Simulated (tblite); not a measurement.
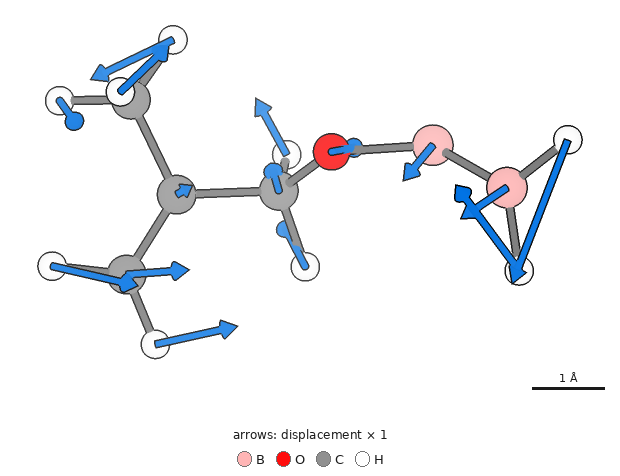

A relaxation of C₄H₉B₂O (multiplicity 2). The starting structure is drawn; blue arrows show the displacements, at their true length. The two geometries are superimposed by the best rigid fit.

A ball-and-stick model, seen at a tilt.

Level of theory: GFN2-xTB geometry optimisation, gas phase in tblite 0.8.0. 

Which element moves most?

Answer. Hydrogen: up to 2.20 Å, against 1.12 Å for oxygen.

What did the optimiser do to the structure, and how much energy did it gain?

Answer. The energy falls by 1.728 eV in 212 geometry steps. The atom that moves furthest after the best rigid fit is an H atom (2.20 Å). By element the largest moves are H 2.20 Å, O 1.12 Å, C 0.99 Å, B 0.86 Å. Among the contacts that change: B–O 1.462 → 1.276 Å, B–B 1.685 → 1.543 Å, C–H 1.136 → 1.095 Å, C–O 1.399 → 1.438 Å. Among the angles between lasting bonds that change: B–B–O 115.1° → 175.8°, B–O–C 112.0° → 135.5°, O–C–H 115.0° → 106.3°. Among other motions, groups turn about C–O by about 145°, C–C by about 45°, C–C by about 45°.

Timing: the GFN2-xTB geometry optimisation behind this (16 atoms in its input) took 1.2 s on one thread of Arm Neoverse V1, with a peak memory of 0.18 GiB. The host was shared, so the time is rough.
